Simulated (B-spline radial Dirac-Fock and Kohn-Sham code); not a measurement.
Atomic Es. The calculation used Dirac partial waves in the static Dirac–Fock field with Furness–McCarthy exchange, no polarisation or absorption (a radial B-spline solver).

What should this plot look like? Integrated elastic and transport cross sections for electrons against energy.

The elastic and first transport cross sections are 45.7 and 10.5 bohr² at 54.9 eV, 8.27 and 1.28 bohr² at 2.38 keV and 1.65 and 0.0232 bohr² at 47.2 keV. Their ratio goes from 4.3 through a lowest value of 2.0 at 151 eV and then grows to 71 as the scattering turns forward. The model is rough under about 200 eV.

The result:

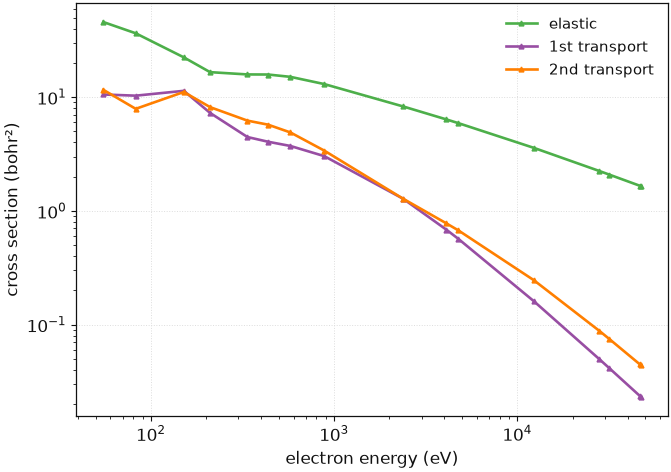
